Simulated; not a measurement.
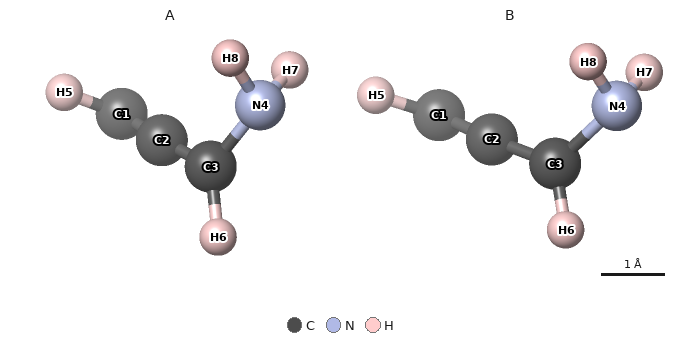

Two geometries of C3H4N (charge −1), drawn at one scale. One is the start of a relaxation, the other its converged end. Style: ball-and-stick. Shown at a tilt.

All numbers below come from RKS PBE-D4/def2-SVPD. Settings: force threshold 0.03 eV/Å; at most 250 steps.

Which geometry has the lower energy?

Answer. Structure B is the relaxed one. After 10 accepted moves (11 points after the start) the energy has fallen by 5.268 eV. The largest force component goes from 17 to 0.017 eV/Å. The line search rejected the trial step at point 5 of the run, counted from 0. The atom that moves furthest after the best rigid fit is H5 (0.56 Å). Largest moves by element: H 0.56 Å, C 0.41 Å, N 0.31 Å. Among the contacts that change: C2–N4 2.026 → 2.489 Å, C2–C3 1.134 → 1.360 Å, C1–C2 1.102 → 1.299 Å, C3–N4 1.340 → 1.466 Å. Bond angles that change, for instance: C2–C3–N4 109.7° → 123.5°, N4–C3–H6 126.0° → 114.7°, C2–C1–H5 109.5° → 119.2°.

The run behind this (8 atoms in its input) took 16 s on 2 threads of Arm Neoverse V2. Launch command: `dft run in.yaml --threads 2 --pin off --events-out ev --progress --plain --max-ram 4352MiB`. The host was shared, and the program was a development build.
